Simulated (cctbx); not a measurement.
# Bonding in the diffraction of NaVF₃

NaVF₃ in the cubic space group Pm3̄m; a = 4.099 Å. Static structure factors of the conventional cell, from a PBE density from GPAW (a 550 eV cutoff and 5 × 5 × 5 k-points), are set against those of free spherical atoms at the same places. The geometry is the one relaxed with PBE. The run is spin-polarised and started ferromagnetic. The right panel gives the relative changes of the structure factors for X-rays and for electrons, without the weakest reflections.

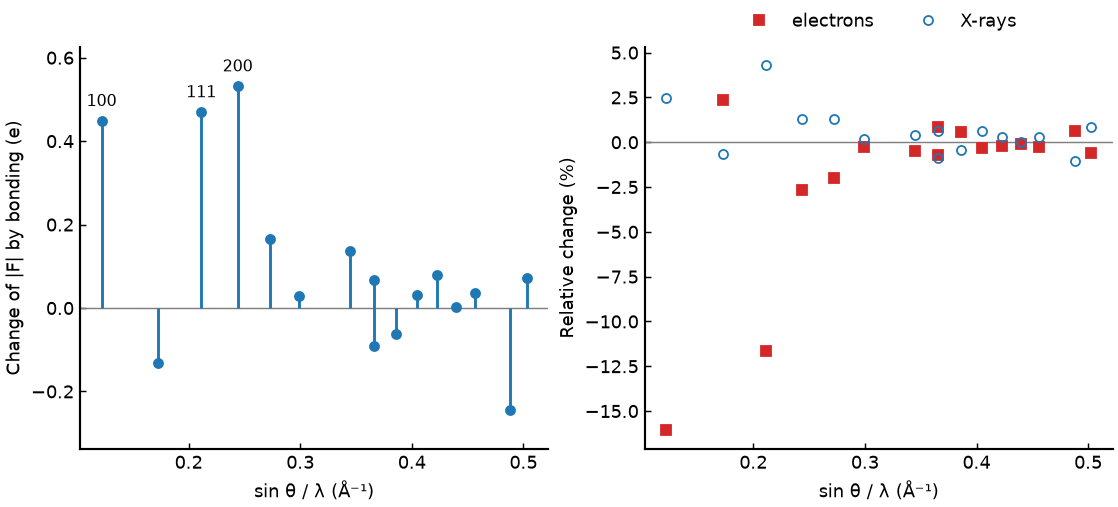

Among the reflections shown the largest change is on 200: |F| goes from 40.99 to 41.52 e, a change of +1.3 %. Electrons feel the nuclei and the electrons together, and at low angles the two nearly cancel, so the same change of density weighs more: for electrons the structure factor of 100 changes by −16.1 %, for X-rays by 2.5 %.

```
reflection  d (Å)  free atoms (e)  crystal (e)  change (e)
       100  4.099           18.21        18.66       0.449
       110  2.899           19.41        19.28      −0.131
       111  2.367           10.97        11.44       0.470
       200  2.050           40.99        41.52       0.532
       210  1.833           12.94        13.11       0.165
       211  1.674           15.84        15.87       0.029
       220  1.449           32.23        32.37       0.136
       221  1.367           10.56        10.62       0.067
```

The structure is taken as given: this run doesn't tell whether it is the form that the compound takes at room conditions.

Values given without a source come from calculations.

Measured cost of this study's runs, whether or not they are used above (NaVF3), on shared hosts:

| program | run | level | atoms | k-mesh | cutoff | hardware | wall time |
| --- | --- | --- | --- | --- | --- | --- | --- |
| GPAW | SCF and density | PBE, spin-polarised | 5 | 5×5×5 | 550 eV | 4 MPI ranks of Arm Neoverse V1 | 13 s |
| cctbx | structure factors | – | – | – | – | 1 thread of Arm Neoverse V1 | 0.29 s |

Each time is that of one step. Some steps read the files of earlier runs, which need not all be listed here.
